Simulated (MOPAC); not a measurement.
# C4H8OSi (SMILES C=CC(=C)O[SiH3]), step by step

Aim: a geometry optimisation (singlet C4H8OSi, PM6), then vibrational wavenumbers (singlet C4H8OSi, PM6), then energy and one-electron properties (singlet C4H8OSi, PM6), then the vertical excitations (singlet C4H8OSi, INDO/S(20 orbitals)), then a single-point energy (doublet C4H8OSi−, PM6), then a structure relaxation (doublet C4H8OSi−, PM6) of C4H8OSi. 

Program for the calculation: MOPAC 23.2.5.

5 further runs of the same task are left out: 4 that didn't finish, 1 set aside as unsound or not needed.

### 1 The molecule

The species is C4H8OSi (14 atoms), meant as a singlet with charge 0. SMILES: `C=CC(=C)O[SiH3]`. All atoms were displaced at random from a relaxed shape. The run starts from this shape.

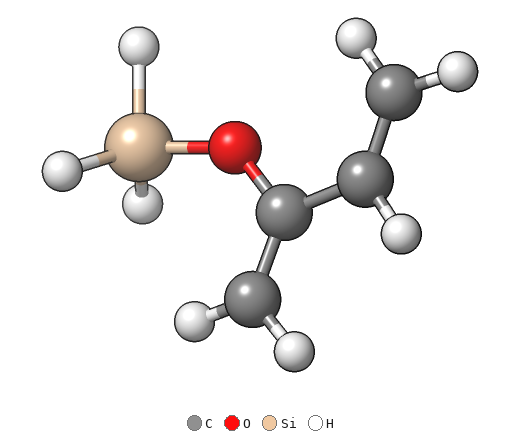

The structure, seen from a chosen angle (carbon grey, oxygen red, silicon light orange, hydrogen white).

### 2 A structure relaxation at PM6 (run 1)

job.mop

```
PM6 CYCLES=300 GNORM=0.05 PRECISE LBFGS AUX(PRECISION=6) THREADS=1
C4H8OSi, PM6

C     -1.465959     1.777646    -0.676725
C     -1.321773     0.480775    -0.919777
C     -0.337767    -0.361105    -0.322351
C     -0.140983    -1.647001    -0.699534
O      0.493692     0.262169     0.551445
Si     1.777231    -0.185910     1.399837
H     -0.812664     2.322631    -0.009523
H     -2.258397     2.359564    -1.124955
H     -1.949980    -0.075172    -1.599234
H     -0.843716    -2.153556    -1.353487
H      0.560802    -2.245641    -0.170296
H      1.450436    -1.157271     2.307943
H      2.057269     1.159643     1.973008
H      2.866885    -0.623326     0.591245
```

Started as:

```bash
$ mopac job.mop
```

job.out, cut to the lines that bear on the results:

```text
MOPAC v23.2.5
PM6 CALCULATION RESULTS
[...]
 *  GNORM      - EXIT WHEN GRADIENT NORM DROPS BELOW 0.050
[...]
           Empirical Formula: C4 H8 O Si  =    14 atoms
      MOLECULAR POINT GROUP   :   Cs
[...]
 CYCLE:     1 TIME:   0.012 TIME LEFT:  2.00D  GRAD.:   105.192 HEAT: -22.58347
[...]
 CYCLE:   111 TIME:   0.008 TIME LEFT:  2.00D  GRAD.:     0.045 HEAT: -36.17943
[...]
     HERBERTS TEST WAS SATISFIED IN BFGS
     SCF FIELD WAS ACHIEVED
[...]
          FINAL HEAT OF FORMATION =        -36.17943 KCAL/MOL =    -151.37472 KJ/MOL
          COSMO AREA              =        155.44 SQUARE ANGSTROMS
          COSMO VOLUME            =        150.55 CUBIC ANGSTROMS
          GRADIENT NORM           =          0.04456          =       0.01191 PER ATOM
          IONIZATION POTENTIAL    =          9.690646 EV
          HOMO LUMO ENERGIES (EV) =         -9.691 -0.140
          NO. OF FILLED LEVELS    =         17
          MOLECULAR WEIGHT        =        100.1921         POINT GROUP:  Cs
[...]
 DIPOLE           X         Y         Z       TOTAL
 POINT-CHG.    -0.736     0.742    -0.363     1.106
 HYBRID        -0.395    -0.119    -0.349     0.540
 SUM           -1.131     0.623    -0.712     1.474
[...]
 * JOB ENDED NORMALLY *
[...]
```

It took 0.84 s on 1 thread of Arm Neoverse N1, shared host.

Steps, from the record of the run:

```csv
step,energy from the first frame kept (eV),largest force (eV/Å)
0,0.0000,2.7456
5,-0.3208,1.1703
10,-0.4223,0.3991
15,-0.4578,0.3173
20,-0.4874,0.4961
25,-0.2253,10.2805
30,-0.4242,1.6938
35,0.0788,4.0726
40,1.3832,13.0397
45,-0.2419,11.3539
50,-0.4788,0.8799
55,-0.5578,0.3707
60,-0.5807,0.2063
65,-0.5865,0.0820
70,-0.5886,0.0699
75,-0.5893,0.0288
80,-0.5894,0.0562
85,-0.5895,0.0395
90,-0.5895,0.0213
95,-0.5895,0.0422
100,-0.5896,0.0272
105,-0.5896,0.0021
110,-0.5896,0.0012
```

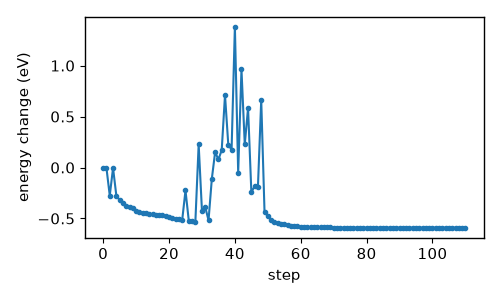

Energy along the run.

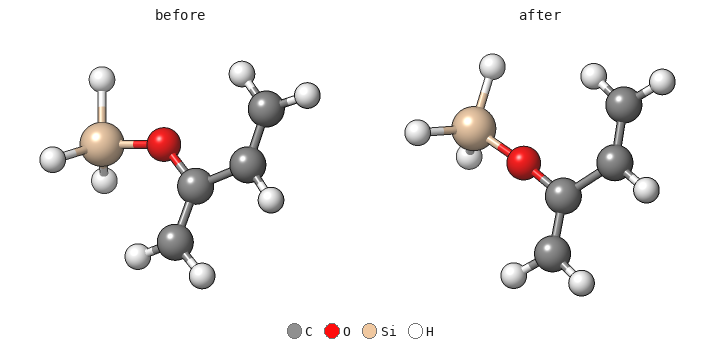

Before and after, at one scale.

After the run. Bond lengths: C1–C2 1.332 Å, C2–C3 1.473 Å, C3–C4 1.337 Å, C3–O5 1.359 Å, O5–Si6 1.610 Å, C1–H7 1.085 Å, C1–H8 1.082 Å, C2–H9 1.095 Å, C4–H10 1.077 Å, C4–H11 1.080 Å, Si6–H12 1.462 Å, Si6–H13 1.462 Å, Si6–H14 1.462 Å. Some angles: C1–C2–C3 125.0°, C2–C3–C4 126.9°, C2–C3–O5 114.7°, C4–C3–O5 118.5°, C3–O5–Si6 175.6°, C1–C2–H9 121.5°, C3–C2–H9 113.5°, C2–C1–H7 123.7°, C2–C1–H8 122.9°, C3–C4–H10 123.4°.

### 3 The harmonic vibrations at PM6 (run 2)

calc.mop

```
ISOTOPE THERMO(200,400,100) FORCE SINGLET PM6 AUX(PRECISION=6) T=10M THREADS=1
C4H8OSi

C -1.265965 1 1.729353 1 -0.480675 1
C -1.324892 1 0.465747 1 -0.899449 1
C -0.399576 1 -0.604318 1 -0.488908 1
C -0.419198 1 -1.879585 1 -0.890918 1
O 0.560795 1 -0.217157 1 0.390982 1
Si 1.740220 1 0.124454 1 1.432436 1
H -0.519794 1 2.099110 1 0.214180 1
H -1.964794 1 2.489649 1 -0.805258 1
H -2.095080 1 0.131120 1 -1.602823 1
H -1.144065 1 -2.270866 1 -1.584914 1
H 0.291919 1 -2.617754 1 -0.550274 1
H 1.584548 1 -0.736953 1 2.603253 1
H 1.611712 1 1.532072 1 1.807375 1
H 3.021197 1 -0.117654 1 0.770876 1
```

Started as:

```bash
$ mopac calc.mop
```

calc.out, cut to the lines that bear on the results:

```text
MOPAC v23.2.5
PM6 CALCULATION RESULTS
[...]
           Empirical Formula: C4 H8 O Si  =    14 atoms
      MOLECULAR POINT GROUP   :   Cs
[...]
 DIPOLE           X         Y         Z       TOTAL
 POINT-CHG.    -0.557    -0.956    -0.004     1.106
 HYBRID         0.240    -0.484    -0.003     0.540
 SUM           -0.317    -1.440    -0.006     1.474
          GRADIENT NORM =   0.04535
[...]
         ENERGY IS NOT MEANINGFULL. ZERO POINT ENERGY PRINTED
[...]
 FREQUENCY          -177.54         Si 6 -- H 13         +33.1% (-99.9%)      0.1%
[...]
 FREQUENCY            60.79         C  1 -- C  2         +40.0% (694.2%)      0.0%
[...]
 FREQUENCY          2736.61         C  4 -- H 11         +49.0% ( 72.0%)     98.6%
[...]
 FREQUENCY          2746.37         C  2 -- H  9         +78.1% ( 89.4%)    100.0%
[...]
 FREQUENCY          2776.30         C  1 -- H  8         +55.9% ( 74.4%)     95.8%
[...]
 FREQUENCY          2797.68         C  4 -- H 10         +53.3% ( 72.2%)     95.9%
[...]
 * JOB ENDED NORMALLY *
[...]
```

It took 0.6 s on 1 thread of Arm Neoverse N1, shared host.

### 4 The charge distribution at PM6 (run 3)

job.mop

```
SUPER PI 1SCF LOCALIZE PM6 AUX(PRECISION=9) THREADS=1
C4H8OSi

C     -1.265965 +1     1.729353 +1    -0.480675 +1
C     -1.324892 +1     0.465747 +1    -0.899449 +1
C     -0.399576 +1    -0.604318 +1    -0.488908 +1
C     -0.419198 +1    -1.879585 +1    -0.890918 +1
O      0.560795 +1    -0.217157 +1     0.390982 +1
Si     1.740220 +1     0.124454 +1     1.432436 +1
H     -0.519794 +1     2.099110 +1     0.214180 +1
H     -1.964794 +1     2.489649 +1    -0.805258 +1
H     -2.095080 +1     0.131120 +1    -1.602823 +1
H     -1.144065 +1    -2.270866 +1    -1.584914 +1
H      0.291919 +1    -2.617754 +1    -0.550274 +1
H      1.584548 +1    -0.736953 +1     2.603253 +1
H      1.611712 +1     1.532072 +1     1.807375 +1
H      3.021197 +1    -0.117654 +1     0.770876 +1
```

Started as:

```bash
$ mopac job.mop
```

job.out:

```text
MOPAC v23.2.5
PM6 CALCULATION RESULTS

 *  PM6        - The PM6 Hamiltonian to be used
 *  1SCF       - DO 1 SCF AND THEN STOP
 *  THREADS=1  - MULTI-THREADING NOT USED
 *  AUX        - OUTPUT AUXILIARY INFORMATION
 *  SUPER      - PRINT SUPERDELOCALIZABILITIES
 *  LOCALIZE   - LOCALIZED ORBITALS TO BE PRINTED
 *  PI         - BONDS MATRIX, SPLIT INTO SIGMA-PI-DELL COMPONENTS, TO BE PRINTED
SUPER PI 1SCF LOCALIZE PM6 AUX(PRECISION=9) THREADS=1
 C4H8OSi

   ATOM   CHEMICAL          X               Y               Z
  NUMBER   SYMBOL      (ANGSTROMS)     (ANGSTROMS)     (ANGSTROMS)

     1       C         -1.26596500  *   1.72935300  *  -0.48067500  *
     2       C         -1.32489200  *   0.46574700  *  -0.89944900  *
     3       C         -0.39957600  *  -0.60431800  *  -0.48890800  *
     4       C         -0.41919800  *  -1.87958500  *  -0.89091800  *
     5       O          0.56079500  *  -0.21715700  *   0.39098200  *
     6      Si          1.74022000  *   0.12445400  *   1.43243600  *
[... 6 lines of this table left out ...]
    13       H          1.61171200  *   1.53207200  *   1.80737500  *
    14       H          3.02119700  *  -0.11765400  *   0.77087600  *

          CARTESIAN COORDINATES

    NO.       ATOM           X           Y           Z

     1         C         -1.2660      1.7294     -0.4807
     2         C         -1.3249      0.4657     -0.8994
     3         C         -0.3996     -0.6043     -0.4889
     4         C         -0.4192     -1.8796     -0.8909
     5         O          0.5608     -0.2172      0.3910
     6        Si          1.7402      0.1245      1.4324
[... 6 lines of this table left out ...]
    13         H          1.6117      1.5321      1.8074
    14         H          3.0212     -0.1177      0.7709

           Empirical Formula: C4 H8 O Si  =    14 atoms

      MOLECULAR POINT GROUP   :   Cs

      RHF CALCULATION, NO. OF DOUBLY OCCUPIED LEVELS = 17

 -------------------------------------------------------------------------------
 SUPER PI 1SCF LOCALIZE PM6 AUX(PRECISION=9) THREADS=1
 C4H8OSi

     1SCF WAS SPECIFIED, SO BFGS WAS NOT USED
     SCF FIELD WAS ACHIEVED

                              PM6 CALCULATION

          FINAL HEAT OF FORMATION =        -36.17943 KCAL/MOL =    -151.37475 KJ/MOL

          COSMO AREA              =        155.44 SQUARE ANGSTROMS
          COSMO VOLUME            =        150.55 CUBIC ANGSTROMS

          IONIZATION POTENTIAL    =          9.690648 EV
          HOMO LUMO ENERGIES (EV) =         -9.691 -0.140
          NO. OF FILLED LEVELS    =         17
          MOLECULAR WEIGHT        =        100.1921         POINT GROUP:  Cs

          MOLECULAR DIMENSIONS (Angstroms)

            Atom       Atom       Distance
            H    12    H     8     5.88445
            H    13    H    10     5.58451
            H    14    H    12     2.34355

          SCF CALCULATIONS        =          1

          WALL-CLOCK TIME         =      0.020 SECONDS
          COMPUTATION TIME        =      0.017 SECONDS

   ATOM   CHEMICAL          X               Y               Z
  NUMBER   SYMBOL      (ANGSTROMS)     (ANGSTROMS)     (ANGSTROMS)

     1       C         -1.26596500  *   1.72935300  *  -0.48067500  *
     2       C         -1.32489200  *   0.46574700  *  -0.89944900  *
     3       C         -0.39957600  *  -0.60431800  *  -0.48890800  *
     4       C         -0.41919800  *  -1.87958500  *  -0.89091800  *
     5       O          0.56079500  *  -0.21715700  *   0.39098200  *
     6      Si          1.74022000  *   0.12445400  *   1.43243600  *
[... 6 lines of this table left out ...]
    13       H          1.61171200  *   1.53207200  *   1.80737500  *
    14       H          3.02119700  *  -0.11765400  *   0.77087600  *

                             CARTESIAN COORDINATES

   1    C       -1.265965000     1.729353000    -0.480675000
   2    C       -1.324892000     0.465747000    -0.899449000
   3    C       -0.399576000    -0.604318000    -0.488908000
   4    C       -0.419198000    -1.879585000    -0.890918000
   5    O        0.560795000    -0.217157000     0.390982000
   6   Si        1.740220000     0.124454000     1.432436000
[... 6 lines of this table left out ...]
  13    H        1.611712000     1.532072000     1.807375000
  14    H        3.021197000    -0.117654000     0.770876000

           Empirical Formula: C4 H8 O Si  =    14 atoms

      MOLECULAR POINT GROUP   :   Cs

                  EIGENVALUES
 -30.57085 -27.98358 -26.56637 -22.41676 -21.17368 -17.85149 -16.99071 -16.16409
 -15.65072 -14.93027 -13.68573 -13.33752 -12.51186 -11.81092 -11.05424 -10.97465
  -9.69065  -0.13953   0.05674   1.02026   1.02230   1.43777   1.65675   2.17304
   2.48688   3.59255   3.93016   4.81629   4.90460   4.92873   5.23151   5.53708
   5.60099   5.82650   6.00174   6.05203   6.44945

           SUPERDELOCALIZABILITIES

 Mulliken electronegativity:        4.915091
 Parr & Pople absolute hardness:    4.775557
 Schuurmann MO shift alpha:        -4.915091

 Ehomo:                            -9.690648
 Elumo:                            -0.139534

  a   n        Dn(r)        De(r)   q(r) - Z(r)

  C   1    -0.460185    -0.430944    -4.241116
  C   2    -0.464192    -0.416210    -4.219059
  C   3    -0.573011    -0.318592    -3.586460
  C   4    -0.404483    -0.505834    -4.517768
  O   5    -0.188678    -0.565494    -6.505605
 Si   6    -2.079742    -0.438685    -3.737136

 Total:    -4.170291    -2.675760

  a   n        piS(r)

  C   1    -0.211202
  C   2    -0.208041
  C   3    -0.194120
  C   4    -0.210087
  O   5    -0.112760
 Si   6    -0.314529

 Total:    -1.250739

  a   n       homo-1         homo         lumo       lumo+1

  C   1     0.843277    16.063557    34.831047     0.071815
  C   2     1.795596     8.726263    19.824069     0.235435
  C   3     0.830884    18.197193    18.401276     0.014777
  C   4     0.952550    46.016064    23.640652     0.178893
  O   5    11.837073     7.636703     0.558090     2.347909
 Si   6    35.636396     2.078210     2.716669    96.735082

              NET ATOMIC CHARGES AND DIPOLE CONTRIBUTIONS

  ATOM NO.   TYPE          CHARGE      No. of ELECS.   s-Pop       p-Pop       d-Pop
    1          C          -0.241112        4.2411     1.12268     3.11843
    2          C          -0.219061        4.2191     1.11220     3.10686
    3          C           0.413538        3.5865     1.07566     2.51080
    4          C          -0.517765        4.5178     1.12023     3.39753
    5          O          -0.505603        6.5056     1.60368     4.90192
    6         Si           0.262860        3.7371     1.16204     1.66286     0.91223
[... 6 lines of this table left out ...]
   13          H          -0.017151        1.0172     1.01715
   14          H          -0.013874        1.0139     1.01387
 DIPOLE           X         Y         Z       TOTAL
 POINT-CHG.    -0.736     0.742    -0.363     1.106
 HYBRID        -0.395    -0.119    -0.349     0.540
 SUM           -1.131     0.623    -0.712     1.474

          ATOMIC ORBITAL ELECTRON POPULATIONS

     Atom    s        px        py        pz      x^2-y^2     xz        z^2       yz        xy
    1  C   1.12268   1.07455   1.02382   1.02006
    2  C   1.11220   1.04964   0.99615   1.06107
    3  C   1.07566   0.79239   0.90785   0.81056
    4  C   1.12023   1.17941   1.05779   1.16033
    5  O   1.60368   1.55040   1.76665   1.58487
    6 Si   1.16204   0.47582   0.66512   0.52192   0.28533   0.15805   0.17484   0.22358   0.07044
    7  H   0.83801
    8  H   0.84989
    9  H   0.83328
   10  H   0.81667
   11  H   0.81001
   12  H   1.01397
   13  H   1.01715
   14  H   1.01387

          SIGMA-PI BOND-ORDER MATRIX

                 S-SIGMA    P-SIGMA      P-PI     S-SIGMA    P-SIGMA      P-PI
                  C  1       C  1       C  1       C  2       C  2       C  2
------------------------------------------------------------------------------
 S-SIGMA  C  1   0.979247
 P-SIGMA  C  1   0.000000   1.953084
   P-PI   C  1   0.000000   0.000000   1.015978
 S-SIGMA  C  2   0.106916   0.268714   0.000184   0.981467
 P-SIGMA  C  2   0.252914   0.367916   0.000034   0.000000   1.948805
   P-PI   C  2   0.000204   0.000263   0.957627   0.000000   0.000000   1.032267
 S-SIGMA  C  3   0.000005   0.000368   0.000295   0.081350   0.272560   0.001699
[... 20 lines of this table left out ...]
 S-SIGMA  H 13   0.000202   0.000224   0.000013   0.000002   0.000051   0.000005
 S-SIGMA  H 14   0.000008   0.000023   0.000031   0.000026   0.000169   0.000030

                 S-SIGMA    P-SIGMA      P-PI     S-SIGMA    P-SIGMA      P-PI
                  C  3       C  3       C  3       C  4       C  4       C  4
------------------------------------------------------------------------------
 S-SIGMA  C  3   0.978894
 P-SIGMA  C  3   0.000000   1.796747
   P-PI   C  3   0.000000   0.000000   1.064700
 S-SIGMA  C  4   0.120983   0.226484   0.000269   0.979125
 P-SIGMA  C  4   0.308305   0.319183   0.000544   0.000000   1.924356
   P-PI   C  4   0.000300   0.000212   0.886363   0.000000   0.000000   0.987997
 S-SIGMA  O  5   0.023977   0.193626   0.000017   0.000151   0.001702   0.001053
[... 14 lines of this table left out ...]
 S-SIGMA  H 13   0.000599   0.002491   0.000664   0.000008   0.000165   0.000026
 S-SIGMA  H 14   0.000466   0.001741   0.001140   0.000011   0.000026   0.000265

                 S-SIGMA    P-SIGMA      P-PI     S-SIGMA    P-SIGMA      P-PI
                  O  5       O  5       O  5      Si  6      Si  6      Si  6
------------------------------------------------------------------------------
 S-SIGMA  O  5   0.534974
 P-SIGMA  O  5   0.000000   0.797322
   P-PI   O  5   0.000000   0.000000   0.305599
 S-SIGMA Si  6   0.036541   0.064145   0.000008   0.947824
 P-SIGMA Si  6   0.262799   0.091932   0.000001   0.000000   1.814746
   P-PI  Si  6   0.000014   0.000073   0.159972   0.000000   0.000000   0.183945
 D-SIGMA Si  6   0.000000   0.000000   0.000000   0.000000   0.000000   0.000000
[... 8 lines of this table left out ...]
 S-SIGMA  H 13   0.002413   0.002259   0.000363   0.280319   0.481945   0.005477
 S-SIGMA  H 14   0.002113   0.002701   0.000380   0.281814   0.481119   0.005431

                 D-SIGMA      D-PI      D-DELL    S-SIGMA    S-SIGMA    S-SIGMA
                 Si  6      Si  6      Si  6       H  7       H  8       H  9
------------------------------------------------------------------------------
 D-SIGMA Si  6   0.000000
   D-PI  Si  6   0.000000   0.000000
  D-DELL Si  6   0.000000   0.000000   0.000000
 S-SIGMA  H  7   0.000000   0.000000   0.000000   0.973621
 S-SIGMA  H  8   0.000000   0.000000   0.000000   0.000013   0.977425
 S-SIGMA  H  9   0.000000   0.000000   0.000000   0.007737   0.000485   0.971587
 S-SIGMA  H 10   0.000000   0.000000   0.000000   0.000000   0.000005   0.000051
 S-SIGMA  H 11   0.000000   0.000000   0.000000   0.000009   0.000134   0.000042
 S-SIGMA  H 12   0.000000   0.000000   0.000000   0.000005   0.000002   0.000102
 S-SIGMA  H 13   0.000000   0.000000   0.000000   0.000191   0.000003   0.000036
 S-SIGMA  H 14   0.000000   0.000000   0.000000   0.000004   0.000001   0.000099

                 S-SIGMA    S-SIGMA    S-SIGMA    S-SIGMA    S-SIGMA
                  H 10       H 11       H 12       H 13       H 14
------------------------------------------------------------------
 S-SIGMA  H 10   0.965657
 S-SIGMA  H 11   0.000466   0.963825
 S-SIGMA  H 12   0.000106   0.000018   0.798015
 S-SIGMA  H 13   0.000135   0.000009   0.010229   0.798077
 S-SIGMA  H 14   0.000107   0.000019   0.010126   0.010246   0.798096

          NUMBER OF ITERATIONS =  11
          LOCALIZATION VALUE =   9.325878931

  NUMBER OF CENTERS  LMO ENERGY     COMPOSITION OF ORBITALS
                                    (AS PERCENT OF THE LMO)

   1    1.4839        -26.23765   O  5 79.61   SI 6 20.01
   2    1.8283        -23.98017   O  5 66.77   C  3 31.79   SI 6  1.05
   3    2.0192        -21.98845   C  3 49.96   C  4 49.56
   4    2.0080        -21.50647   C  2 50.46   C  1 49.34
   5    2.0309        -19.97382   C  3 49.87   C  2 49.36
   6    1.9739        -17.97886   C  2 57.87   H  9 41.44
[... 9 lines of this table left out ...]
  16    2.0611        -11.33956   C  2 51.82   C  1 46.53   C  3  1.11
  17    2.0105        -11.03518   C  4 56.95   C  3 41.59

                     LOCALIZED ORBITALS

    ROOT NO.    1           2           3           4           5           6

           -26.23765   -23.98017   -21.98845   -21.50647   -19.97382   -17.97886

  S  C   1  -0.00323     0.00549     0.01179    -0.42682    -0.01545    -0.01434
 PX  C   1  -0.00264     0.00037    -0.00337     0.02081     0.01734    -0.02022
 PY  C   1  -0.00062    -0.00359    -0.01385     0.53007    -0.00373    -0.00080
 PZ  C   1  -0.00224    -0.00043    -0.00646     0.17262     0.01251    -0.01612
[... 44 lines of this table left out ...]

  S  H  14  -0.02855    -0.01403    -0.00297     0.00026    -0.00440     0.00374

    ROOT NO.    7           8           9          10          11          12

           -17.79814   -17.64162   -17.62216   -17.38152   -14.48720   -14.24702

  S  C   1   0.43476     0.43519     0.00383    -0.00395     0.00009    -0.00748
 PX  C   1  -0.41347     0.44019     0.00018     0.00054     0.00775    -0.00329
 PY  C   1   0.41387     0.18766    -0.00378     0.00310     0.00289    -0.00370
 PZ  C   1  -0.20263     0.40090    -0.00085     0.00121    -0.00978    -0.00377
[... 44 lines of this table left out ...]

  S  H  14  -0.00046     0.00346     0.00433    -0.00355     0.01961     0.01353

    ROOT NO.   13          14          15          16          17

           -13.41784   -13.36445   -13.36397   -11.33956   -11.03518

  S  C   1  -0.00642     0.00008     0.00018     0.00003     0.00013
 PX  C   1  -0.00524     0.00183    -0.00024    -0.41036     0.05373
 PY  C   1  -0.00254     0.00132     0.00058    -0.15411     0.02003
 PZ  C   1  -0.00476    -0.00062     0.00224     0.52265    -0.06851
[... 44 lines of this table left out ...]

  S  H  14  -0.03744     0.70887    -0.03713     0.00030    -0.00135

          BONDING CONTRIBUTION OF EACH M.O.

  1.2716  1.7541  1.9875  2.0005  1.9721  1.9546  1.9597  1.9504  1.9554  1.9449
  0.7792  0.6946  1.9762  1.9750  1.9750  2.0030  1.8943 -1.9876 -0.1811 -0.0417
 -0.0398 -1.6739 -1.6493 -0.6754 -1.0010 -1.9566 -2.0803 -1.9096 -1.8724 -1.8540
 -1.9277 -1.9606 -1.5283 -1.9328 -1.9094 -1.9358 -1.9309

 *                    *
 * JOB ENDED NORMALLY *
 *                    *

 TOTAL JOB TIME:             0.04 SECONDS

 == MOPAC DONE ==
```

Run time: 0.04 s. Hardware: 1 thread of Arm Neoverse N1, shared host.

Atomic charges (e):

```
atom  program's own
  C1         -0.241
  C2         -0.219
  C3         +0.414
  C4         -0.518
  O5         -0.506
 Si6         +0.263
  H7         +0.162
  H8         +0.150
  H9         +0.167
 H10         +0.183
 H11         +0.190
 H12         -0.014
 H13         -0.017
 H14         -0.014
```

[end of part 1 of 3]
